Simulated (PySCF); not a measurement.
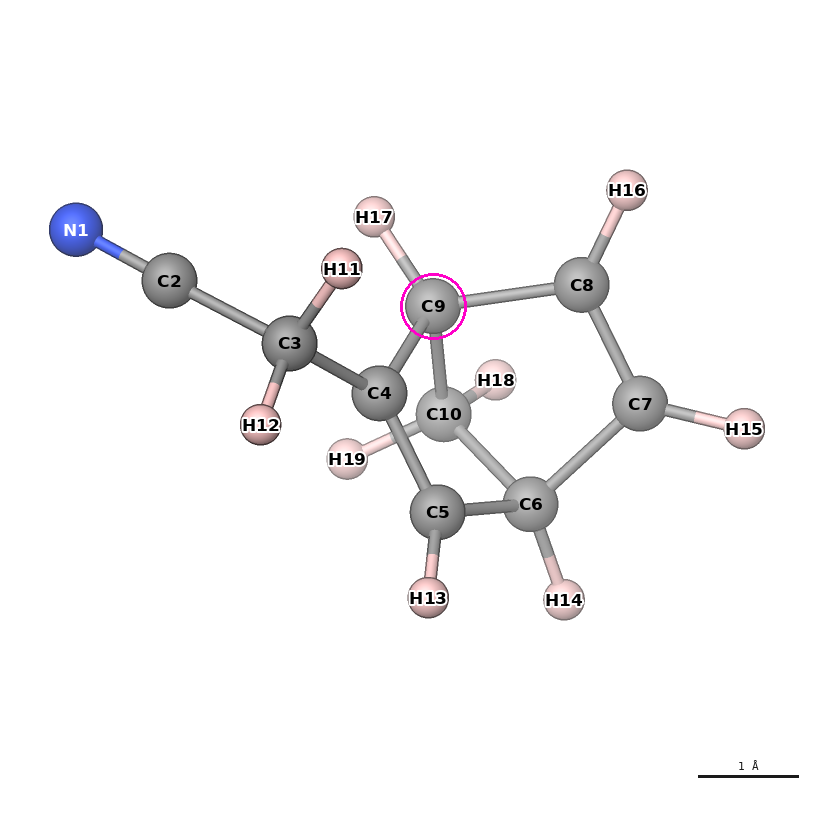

Orthographic view. Depth is shown by fading: the farther an atom, the more it takes the colour of the background. The geometry was computed by an optimisation with PBE0-D3(BJ)/def2-SVP. No frequency run is at hand to confirm it as a minimum.

### Name the neighbours of the circled atom.

The circled atom is C9; it is bonded to C4, C8, C10, H17.

### Of C3 and C4, which is nearer the viewer?

C3; the bond to C4 points away from the viewer, so it looks shorter than its 1.49 Å.

### Which two atoms are farthest apart in space?

N1 and H15, 7.08 Å.

### Which atom is farthest from the viewer?

H18, 2.6 Å behind the mean position.

Run time: the PBE0-D3(BJ)/def2-SVP geometry optimisation behind this (19 atoms in its input) took 6.4 min on one thread (processor not recorded).
